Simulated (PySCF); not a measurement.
# C₄H₁₃GaO: runs on many settings

Which settings matter for C₄H₁₃GaO (`C[CH2][GaH2-][O+](C)C`)?

The runs use PySCF 2.14.0, with density-fitted response routines of our own; the level of theory stands in each step. All values are computed, except where a source is named. Atoms count from 0, in the outputs and in this text.

## 1. Starting geometry

19 atoms, charge 0, multiplicity 1; geometry from: GFN2-xTB.

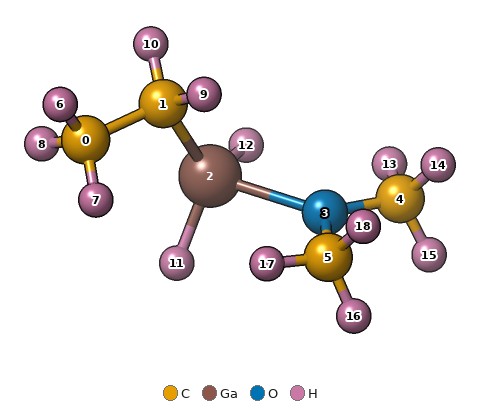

The starting geometry (carbon amber, gallium brown, oxygen blue, hydrogen pink), atoms numbered; sticks join atoms by distance.

## 2. Shielding tensors: PBE0/pcSseg-1

Job settings and geometry (Å):

```
{"job": {"kind": "nmr", "xc": "PBE0", "basis": "pcSseg-1"}, "charge": 0, "multiplicity": 1}
C      2.952293     0.163532    -0.280002
C      1.846569    -0.454718     0.589937
Ga     0.317133    -1.089490    -0.602259
O     -1.427195     0.018264     0.002631
C     -2.640709    -0.479958     0.528205
C     -1.406621     1.422806    -0.144086
H      3.766062     0.566905     0.324704
H      2.549246     0.970885    -0.896058
H      3.365829    -0.587476    -0.955155
H      1.519440     0.289506     1.330407
H      2.272801    -1.280276     1.174500
H      0.288749    -0.547321    -2.078195
H     -0.420196    -2.466781    -0.419610
H     -2.528707    -1.562246     0.587911
H     -2.826583    -0.070029     1.526630
H     -3.478102    -0.231263    -0.131999
H     -2.188259     1.751767    -0.836814
H     -0.427075     1.677612    -0.551720
H     -1.544478     1.917533     0.823511
```

With the program's defaults for keys left out, this is: GIAO PBE0/pcSseg-1 NMR shielding, non-relativistic, gas phase.

Run with:

```
$ OMP_NUM_THREADS=1 python probes_run.py task.json out
```

The driver reads the jobs from task.json and runs them one after another.

Log:

```text
coarse grid: 65456 points
cycle   1  E = -2159.4146167575  dE = -3.346e-01  |g| = 1.044e+00  |ddm| = 3.614e+00
cycle   2  E = -2159.3346916577  dE =  7.993e-02  |g| = 1.252e+00  |ddm| = 1.194e+00
cycle   3  E = -2159.5251501171  dE = -1.905e-01  |g| = 1.199e-01  |ddm| = 7.586e-01
cycle   4  E = -2159.5272319685  dE = -2.082e-03  |g| = 5.850e-02  |ddm| = 9.471e-02
cycle   5  E = -2159.5277230131  dE = -4.910e-04  |g| = 8.283e-03  |ddm| = 3.695e-02
cycle   6  E = -2159.5277359667  dE = -1.295e-05  |g| = 2.119e-03  |ddm| = 8.984e-03
cycle   7  E = -2159.5277369988  dE = -1.032e-06  |g| = 6.440e-04  |ddm| = 2.184e-03
final grid: 139168 points
cycle   8  E = -2159.5277068146  dE = -8.486e-08  |g| = 7.834e-04  |ddm| = 2.290e-03
cycle   9  E = -2159.5277067000  dE =  1.145e-07  |g| = 1.046e-03  |ddm| = 1.482e-03
cycle  10  E = -2159.5277069634  dE = -2.634e-07  |g| = 6.582e-05  |ddm| = 8.500e-04
cycle  11  E = -2159.5277069643  dE = -8.367e-10  |g| = 1.881e-05  |ddm| = 5.875e-05
converged SCF energy = -2159.5277069643

GIAO shielding tensors (ppm)
atom      isotropic    diamagn.    paramagn.     s11        s22        s33       span
  0 C      170.656     246.270     -75.615    158.354    169.238    184.376     26.022
  1 C      177.314     252.505     -75.191    166.247    175.918    189.778     23.531
  2 Ga    1350.904    2640.344   -1289.440   1278.868   1357.202   1416.642    137.775
  3 O      337.294     403.786     -66.492    299.379    345.411    367.093     67.715
  4 C      122.166     243.460    -121.294     88.635     93.387    184.476     95.841
  5 C      122.712     247.376    -124.664     90.882     95.028    182.225     91.343
  6 H       30.165      28.044       2.120     24.888     27.649     37.957     13.070
  7 H       30.397      30.881      -0.484     25.475     29.956     35.760     10.285
  8 H       30.545      29.194       1.351     26.092     28.526     37.016     10.923
  9 H       31.091      34.105      -3.014     26.815     29.809     36.648      9.833
 10 H       30.737      31.813      -1.076     25.652     29.358     37.199     11.547
 11 H       26.606      31.100      -4.494     20.453     23.970     35.395     14.942
 12 H       26.564      31.046      -4.482     19.658     23.947     36.087     16.429
 13 H       27.433      29.689      -2.256     22.648     26.422     33.230     10.582
 14 H       28.356      29.067      -0.711     24.558     25.665     34.845     10.288
 15 H       28.290      28.076       0.214     24.613     25.446     34.811     10.198
 16 H       28.281      29.917      -1.637     24.988     25.258     34.595      9.607
 17 H       27.611      31.979      -4.368     22.438     27.790     32.604     10.166
 18 H       28.342      30.957      -2.615     24.897     25.757     34.372      9.475
```

Wall time 41 s (1 thread of Intel Xeon at 2.70GHz, shared host); peak memory 0.86 GiB.

The references, computed at this level on geometries of the same kind, shield at (ppm): ¹H TMS 31.72, ¹³C TMS 186.9, ¹⁷O H2O 336.1. Their shielding less the atom's gives the shift. The references are single molecules in the gas phase, so shifts against H2O, NH3, PH3, H3PO4 or CFCl3 are not on the usual liquid scales and can be off by tens of ppm. Atoms listed in one row are averaged.

| atoms | environment | σ (ppm) | δ (ppm) |
| --- | --- | --- | --- |
| C4, C5 | methyl carbon bonded to O | 122.4 | 64.5 |
| C0 | methyl carbon | 170.7 | 16.3 |
| C1 | sp3 CH2 bonded to Ga | 177.3 | 9.6 |
| H11, H12 | hydrogen on a Ga bonded to C, O | 26.58 | 5.13 |
| H13, H14, H15, H16, H17, H18 | hydrogen on a methyl carbon bonded to O | 28.05 | 3.66 |
| H6, H7, H8 | hydrogen on a methyl carbon | 30.37 | 1.35 |
| H9, H10 | hydrogen on an sp3 CH2 bonded to Ga | 30.91 | 0.80 |
| Ga2 | Ga bonded to C, O, 2 H | 1351 | – |
| O3 | donor oxygen of a Lewis adduct | 337.3 | -1.2 |

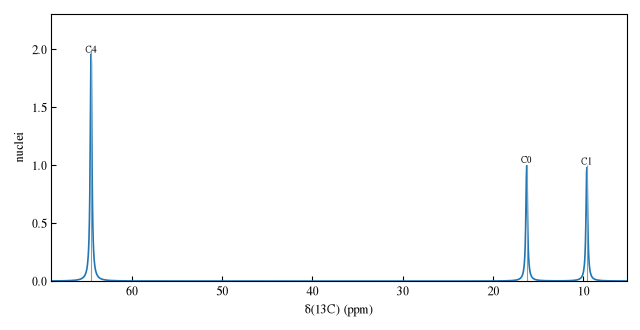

¹³C lines at the computed shifts, without couplings. Lines are broadened to a width of 0.22 ppm (Lorentzian).

Charges from the same density, by scheme (e):

| atoms | Mulliken | IAO | Hirshfeld | ESP fit |
| --- | --- | --- | --- | --- |
| C0 | -0.28 | -0.40 | -0.13 | 0.06 |
| C1 | -0.64 | -0.54 | -0.19 | -0.19 |
| Ga2 | 0.55 | 0.43 | 0.31 | 0.51 |
| O3 | -0.63 | -0.30 | -0.06 | -0.05 |
| C4, C5 | -0.02 | -0.20 | -0.02 | -0.38 |

Mulliken charges:

C0 -0.28; C1 -0.64; Ga2 0.55; O3 -0.63; C4 -0.01; C5 -0.03; H6 0.11; H7 0.11; H8 0.11; H9 0.11; H10 0.13; H11 -0.14; H12 -0.16; H13 0.15; H14 0.11; H15 0.12; H16 0.12; H17 0.16; H18 0.12

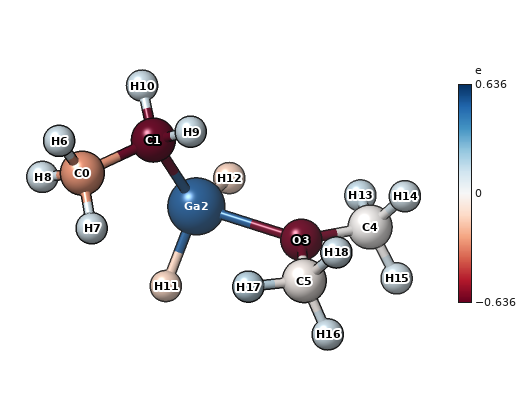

Mulliken charges, as colours on the atoms.

Mayer bond orders: C0–C1 1.03, C1–Ga2 0.82, Ga2–O3 0.18, O3–C4 0.87, O3–C5 0.86.

## 3. TDDFT and polarisability: PBE0/def2-SVPD

The job, as its differences from that of step 2:

```diff
@@ -1,2 +1,2 @@
-{"job": {"kind": "nmr", "xc": "PBE0", "basis": "pcSseg-1"}, "charge": 0, "multiplicity": 1}
+{"job": {"kind": "uv", "xc": "PBE0", "basis": "def2-SVPD", "nstates": 6, "ntriplets": 2}, "charge": 0, "multiplicity": 1}
 C      2.952293     0.163532    -0.280002
```

With the program's defaults for keys left out, this is: TDDFT PBE0/def2-SVPD, vertical, gas phase, core orbitals frozen in the response.

Log:

```text
coarse grid: 65456 points
cycle   1  E = -2159.2776626024  dE = -3.354e-01  |g| = 6.550e-01  |ddm| = 5.477e+00
cycle   2  E = -2159.2232546831  dE =  5.441e-02  |g| = 8.683e-01  |ddm| = 1.597e+00
cycle   3  E = -2159.3528769105  dE = -1.296e-01  |g| = 7.767e-02  |ddm| = 9.210e-01
cycle   4  E = -2159.3538187909  dE = -9.419e-04  |g| = 3.960e-02  |ddm| = 9.765e-02
cycle   5  E = -2159.3540759382  dE = -2.571e-04  |g| = 6.648e-03  |ddm| = 4.737e-02
cycle   6  E = -2159.3540853341  dE = -9.396e-06  |g| = 1.811e-03  |ddm| = 1.280e-02
final grid: 139168 points
cycle   7  E = -2159.3540640046  dE =  1.571e-07  |g| = 2.289e-03  |ddm| = 1.646e-02
cycle   8  E = -2159.3540629907  dE =  1.014e-06  |g| = 3.058e-03  |ddm| = 6.666e-03
cycle   9  E = -2159.3540653422  dE = -2.351e-06  |g| = 2.356e-04  |ddm| = 3.716e-03
cycle  10  E = -2159.3540653529  dE = -1.070e-08  |g| = 3.655e-05  |ddm| = 2.482e-04
cycle  11  E = -2159.3540653531  dE = -2.797e-10  |g| = 9.523e-06  |ddm| = 5.953e-05
converged SCF energy = -2159.3540653531

Static polarisability (au): isotropic 89.403, principal 81.970 84.582 101.656

Singlet excitations
state   eV       nm        f      main configurations
  1   5.8079    213.5   0.00200   H->L 0.68, H->L+1 0.30
  2   6.2388    198.7   0.00319   H->L+1 0.50, H->L 0.19, H-1->L 0.18
  3   6.2504    198.4   0.00416   H-1->L 0.52, H-1->L+1 0.22, H->L+1 0.16
  4   6.7279    184.3   0.05204   H-1->L+1 0.70, H-1->L 0.28
  5   6.8534    180.9   0.11546   H->L+2 0.86
  6   7.1650    173.0   0.01747   H->L+3 0.60, H->L+4 0.21

Triplet excitations (Tamm-Dancoff, eV): 5.5186 5.7989
```

It took 62 s on 1 thread of Intel Xeon at 2.70GHz, shared host; peak memory 1 GiB.

Frontier orbitals and where they lie:

| orbital | eV | atoms |
| --- | --- | --- |
| HOMO−3 | -9.12 | C1 28 %, C0 24 %, H10 12 % |
| HOMO−2 | -8.92 | O3 53 %, C4 10 %, C5 10 % |
| HOMO−1 | -7.30 | Ga2 37 %, H12 26 %, H11 25 % |
| HOMO | -6.82 | C1 37 %, Ga2 22 %, C0 9 % |
| LUMO | 0.21 | Ga2 23 %, C4 14 %, C5 14 % |
| LUMO+1 | 0.39 | Ga2 38 %, O3 7 %, C1 5 % |
| LUMO+2 | 0.97 | C4 11 %, Ga2 10 %, C1 9 % |

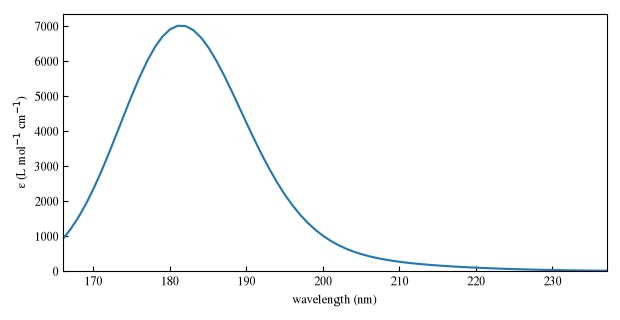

Absorption spectrum: each of the 6 states is a Gaussian band of 0.4 eV half-width at 1/e. Beyond the last state computed it falls off for lack of states.

Further results of this job:

| property | computed |
| --- | --- |
| dipole moment (D) | 4.27 |
| polarisability (Å³) | 13.25 |
| HOMO–LUMO gap (eV) | 7.03 |
| −ε(HOMO) (eV) | 6.82 |

## 4. Indirect couplings: PBE0/def2-SVPD

The job, as its differences from that of step 3:

```diff
@@ -1,2 +1,2 @@
-{"job": {"kind": "uv", "xc": "PBE0", "basis": "def2-SVPD", "nstates": 6, "ntriplets": 2}, "charge": 0, "multiplicity": 1}
+{"job": {"kind": "j", "xc": "PBE0", "basis": "def2-SVPD", "scf": {"conv": 1e-08}, "grid": 4}, "charge": 0, "multiplicity": 1}
 C      2.952293     0.163532    -0.280002
```

With the program's defaults for keys left out, this is: PBE0/def2-SVPD indirect spin-spin coupling, non-relativistic, gas phase.

Log:

```text
final grid: 377280 points
cycle   1  E = -2159.2776436961  dE = -3.354e-01  |g| = 6.550e-01  |ddm| = 5.476e+00
cycle   2  E = -2159.2232373903  dE =  5.441e-02  |g| = 8.683e-01  |ddm| = 1.597e+00
cycle   3  E = -2159.3528519386  dE = -1.296e-01  |g| = 7.768e-02  |ddm| = 9.210e-01
cycle   4  E = -2159.3537940946  dE = -9.422e-04  |g| = 3.960e-02  |ddm| = 9.761e-02
cycle   5  E = -2159.3540511928  dE = -2.571e-04  |g| = 6.649e-03  |ddm| = 4.735e-02
cycle   6  E = -2159.3540605910  dE = -9.398e-06  |g| = 1.812e-03  |ddm| = 1.280e-02
cycle   7  E = -2159.3540614181  dE = -8.270e-07  |g| = 3.903e-04  |ddm| = 2.774e-03
cycle   8  E = -2159.3540614540  dE = -3.592e-08  |g| = 7.270e-05  |ddm| = 6.929e-04
cycle   9  E = -2159.3540614553  dE = -1.275e-09  |g| = 2.981e-05  |ddm| = 1.881e-04
converged SCF energy = -2159.3540614553

Indirect spin-spin couplings (Hz)
  i      j    bonds     total        FC       PSO       DSO        SD
  0 C    1 C    1     70.728    70.462     0.041     0.225         -
  0 C    3 O    3     -0.990    -1.019     0.005     0.024         -
  0 C    6 H    1    160.676   158.944     1.054     0.678         -
  0 C    7 H    1    156.661   154.853     1.042     0.765         -
  0 C    8 H    1    157.579   155.791     1.044     0.745         -
  0 C    9 H    2     -7.794    -7.954     0.213    -0.054         -
  0 C   10 H    2     -7.026    -7.190     0.238    -0.074         -
  0 C   11 H    3      3.775     3.733    -0.016     0.057         -
  0 C   12 H    3      2.533     3.060     0.110    -0.636         -
  0 C   13 H    5     -0.170    -0.008     0.091    -0.254         -
  1 C    3 O    2     -2.790    -2.801     0.006     0.005         -
  1 C    4 C    3      0.458     0.504     0.012    -0.058         -
  1 C    5 C    3      0.129     0.140    -0.013     0.002         -
  1 C    6 H    2     -6.511    -6.720     0.305    -0.097         -
  1 C    7 H    2     -6.550    -6.802     0.238     0.014         -
  1 C    8 H    2     -6.563    -6.810     0.248     0.000         -
  1 C    9 H    1    153.138   150.648     1.384     1.107         -
  1 C   10 H    1    161.416   159.044     1.299     1.073         -
  1 C   11 H    2     17.913    18.571    -0.030    -0.628         -
  1 C   12 H    2     17.920    18.717    -0.038    -0.759         -
  1 C   14 H    4     -0.158    -0.102     0.042    -0.098         -
  1 C   16 H    4     -0.306    -0.187     0.142    -0.260         -
  1 C   17 H    4      0.287     0.184    -0.171     0.274         -
  3 O    4 C    1     12.879    13.903    -0.868    -0.156         -
  3 O    5 C    1     12.629    13.767    -0.979    -0.160         -
  3 O    6 H    4     -1.128    -1.176    -0.064     0.112         -
  3 O    7 H    4     -0.326    -0.324    -0.009     0.008         -
  3 O    9 H    3     -0.789    -0.731     0.080    -0.138         -
  3 O   10 H    3     -1.465    -1.586    -0.021     0.141         -
  3 O   11 H    2     -9.442    -9.460     0.056    -0.038         -
  3 O   12 H    2    -10.799   -10.746     0.012    -0.065         -
  3 O   13 H    2     -5.168    -4.404    -0.694    -0.070         -
  3 O   14 H    2     -2.759    -2.247    -0.540     0.028         -
  3 O   15 H    2     -2.842    -2.323    -0.547     0.028         -
  3 O   16 H    2     -2.824    -2.280    -0.569     0.024         -
  3 O   17 H    2     -6.374    -5.571    -0.711    -0.091         -
  3 O   18 H    2     -2.682    -2.129    -0.576     0.023         -
  4 C    5 C    2     -2.677    -2.403    -0.246    -0.028         -
  4 C   11 H    3      1.418     1.625     0.126    -0.334         -
  4 C   12 H    3      2.479     2.317    -0.048     0.211         -
  4 C   13 H    1    183.762   182.840     0.058     0.864         -
  4 C   14 H    1    179.185   178.223     0.115     0.847         -
  4 C   15 H    1    180.403   179.453     0.105     0.845         -
  4 C   16 H    3      1.845     1.830     0.036    -0.020         -
  4 C   17 H    3     11.799    11.948     0.414    -0.563         -
  4 C   18 H    3      1.783     1.764     0.033    -0.015         -
  5 C    9 H    4      0.200     0.112    -0.129     0.216         -
  5 C   11 H    3      1.983     1.904    -0.030     0.109         -
  5 C   12 H    3      3.135     3.475     0.185    -0.525         -
  5 C   13 H    3     11.982    12.135     0.420    -0.573         -
  5 C   14 H    3      1.841     1.819     0.032    -0.010         -
  5 C   15 H    3      1.988     1.968     0.030    -0.011         -
  5 C   16 H    1    180.199   179.224     0.100     0.874         -
  5 C   17 H    1    182.826   181.800     0.076     0.950         -
  5 C   18 H    1    178.188   177.202     0.107     0.879         -
  6 H    7 H    2    -12.739   -12.544     2.162    -2.357         -
  6 H    8 H    2    -12.844   -12.629     2.203    -2.418         -
  6 H    9 H    3      4.270     3.986     0.344    -0.060         -
  6 H   10 H    3      2.629     2.423     0.522    -0.316         -
  6 H   11 H    4     -0.635    -0.218     0.750    -1.168         -
  6 H   12 H    4      1.318     2.595     0.704    -1.981         -
  6 H   13 H    6     -0.395     0.022     0.456    -0.873         -
  6 H   14 H    6     -0.214     0.012     0.382    -0.608         -
  6 H   15 H    6     -0.320     0.021     0.557    -0.898         -
  6 H   16 H    6     -0.253    -0.003     0.540    -0.790         -
  7 H    8 H    2    -13.541   -13.565     2.080    -2.056         -
  7 H    9 H    3      2.591     2.260     0.503    -0.173         -
  7 H   10 H    3     11.371    11.852     2.001    -2.482         -
  7 H   11 H    4      0.930     0.026    -0.666     1.569         -
  7 H   12 H    4     -1.908     0.407     0.507    -2.823         -
  7 H   13 H    6     -0.591    -0.001     0.378    -0.968         -
  7 H   14 H    6     -0.282    -0.000     0.349    -0.631         -
  7 H   15 H    6     -0.333     0.001     0.387    -0.721         -
  7 H   17 H    6      0.783     0.016    -1.474     2.242         -
  8 H    9 H    3     11.832    12.314     1.973    -2.456         -
  8 H   10 H    3      3.745     3.362     0.450    -0.068         -
  8 H   11 H    4      0.405     0.041    -0.257     0.622         -
  8 H   12 H    4     -1.229     0.219     0.194    -1.643         -
  8 H   13 H    6     -0.630     0.007     0.319    -0.956         -
  8 H   14 H    6     -0.441     0.003     0.492    -0.935         -
  8 H   15 H    6     -0.484     0.002     0.488    -0.974         -
  8 H   16 H    6     -0.369    -0.001     0.503    -0.870         -
  8 H   18 H    6     -0.331     0.003     0.541    -0.875         -
  9 H   10 H    2    -14.050   -14.686     1.911    -1.275         -
  9 H   11 H    3     -2.198    -0.390     0.586    -2.394         -
  9 H   12 H    3     -1.978     0.014     0.536    -2.528         -
  9 H   13 H    5     -0.245    -0.016     0.150    -0.380         -
  9 H   15 H    5     -0.327    -0.009     0.605    -0.923         -
  9 H   16 H    5     -0.180     0.001     0.552    -0.732         -
  9 H   17 H    5      0.742     0.054    -0.991     1.679         -
  9 H   18 H    5      0.459     0.018    -0.627     1.067         -
 10 H   11 H    3     -0.698     1.658     0.767    -3.124         -
 10 H   12 H    3     -0.731    -0.018     0.010    -0.723         -
 10 H   13 H    5     -0.352     0.001     0.075    -0.428         -
 10 H   14 H    5     -0.227    -0.008     0.258    -0.477         -
 10 H   15 H    5     -0.511     0.032     0.647    -1.191         -
 10 H   16 H    5     -0.614    -0.024     0.796    -1.386         -
 10 H   17 H    5     -0.418     0.012     0.458    -0.888         -
 10 H   18 H    5     -0.264    -0.010     0.440    -0.693         -
 11 H   12 H    2     11.595    15.455     0.357    -4.216         -
 11 H   13 H    4     -0.786     0.222     0.311    -1.320         -
 11 H   14 H    4     -0.474     0.400     0.897    -1.771         -
 11 H   15 H    4     -0.263    -0.092     0.339    -0.510         -
 11 H   16 H    4      0.374    -0.070     0.061     0.383         -
 11 H   17 H    4      0.921    -0.172    -0.890     1.983         -
 11 H   18 H    4     -0.594    -0.173     0.821    -1.243         -
 12 H   13 H    4      1.261    -0.510    -1.294     3.066         -
 12 H   16 H    4     -0.596     0.184     0.714    -1.493         -
 12 H   17 H    4     -1.631     0.435     0.551    -2.617         -
 12 H   18 H    4     -0.421     0.479     0.814    -1.714         -
 13 H   14 H    2    -13.229   -12.887     1.917    -2.260         -
 13 H   15 H    2    -13.404   -13.065     1.914    -2.253         -
 13 H   16 H    4     -0.535    -0.189     1.385    -1.732         -
 13 H   17 H    4      0.627     1.093     1.559    -2.025         -
 13 H   18 H    4     -0.519    -0.173     1.382    -1.728         -
 14 H   15 H    2     -9.707    -9.299     1.918    -2.325         -
 14 H   16 H    4      0.705     0.776     0.651    -0.722         -
 14 H   17 H    4     -0.461    -0.142     1.352    -1.671         -
 14 H   18 H    4      0.502    -0.022    -0.931     1.456         -
 15 H   16 H    4      0.542     0.020    -0.916     1.439         -
 15 H   17 H    4     -0.494    -0.174     1.359    -1.679         -
 15 H   18 H    4      0.680     0.745     0.634    -0.699         -
 16 H   17 H    2    -13.258   -13.040     1.818    -2.037         -
 16 H   18 H    2    -10.030    -9.663     1.885    -2.253         -
 17 H   18 H    2    -12.820   -12.600     1.816    -2.035         -
```

Run time: 2.4 min. Hardware: 1 thread of Intel Xeon at 2.70GHz, shared host; peak memory 1.1 GiB.

The basis is not made for couplings: without tight functions at the nuclei these values are rough.

A choice of the couplings up to four bonds, sorted by the number of bonds, with means over like pairs; isotopes 13C, 1H, 17O:

| pair | bonds | J (Hz) | Fermi contact (Hz) |
| --- | --- | --- | --- |
| C4–H13 | 1 | 180.8 | 179.8 |
| C0–H6 | 1 | 158.3 | 156.5 |
| C1–H9 | 1 | 157.3 | 154.8 |
| C0–C1 | 1 | 70.7 | 70.5 |
| O3–C4 | 1 | 12.8 | 13.8 |
| C1–H11 | 2 | 17.9 | 18.6 |
| H9–H10 | 2 | -14.1 | -14.7 |
| H6–H7 | 2 | -13.0 | -12.9 |
| H13–H14 | 2 | -12.1 | -11.8 |
| H11–H12 | 2 | 11.6 | 15.5 |
| O3–H11 | 2 | -10.1 | -10.1 |
| C0–H9 | 2 | -7.4 | -7.6 |
| C1–H6 | 2 | -6.5 | -6.8 |
| O3–H13 | 2 | -3.8 | -3.2 |
| H6–H9 | 3 | 6.1 | 6.0 |
| C4–H16 | 3 | 5.2 | 5.2 |
| C0–H11 | 3 | 3.2 | 3.4 |
| C4–H11 | 3 | 2.3 | 2.3 |
| H9–H11 | 3 | -1.5 | -0.2 |
| H9–H12 | 3 | -1.3 | 0.8 |
| O3–H9 | 3 | -1.1 | -1.2 |

Where two rows join the same classes of atoms, they are the two kinds of pair (J and J′ of an AA′XX′ pattern), each a mean over its own pairs alone.

The spin-dipole term was not solved, so all couplings lack that part.

The response was solved for the nuclei of C, H alone, so couplings that need other nuclei can be missing.

Quadrupole couplings from the field gradients of the same density:

| atom | isotope | eQq/h (MHz) | η |
| --- | --- | --- | --- |
| Ga2 | 69Ga | 106.0 | 0.03 |
| O3 | 17O | 11.8 | 0.68 |

Joined with the shifts from before (PBE0/pcSseg-1, unscaled), the couplings predict the line list below for 500 MHz. Couplings to quadrupolar nuclei are left out.

¹H NMR δ 5.13 (br, 2H), 3.66 (s, 6H), 1.35 (t, J = 6.1 Hz, 3H), 0.80 (q, J = 6.1 Hz, 2H). The letters are first-order; like nuclei with unlike couplings give more lines.

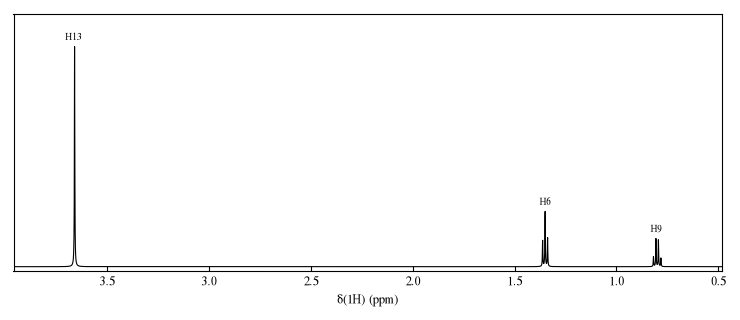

Simulated proton spectrum at 500 MHz, by exact diagonalisation of each spin system; lines 1.2 Hz wide, exchangeable protons uncoupled, protons on B, Al or Ga left out.

(Part 1 of 2 ends here.)
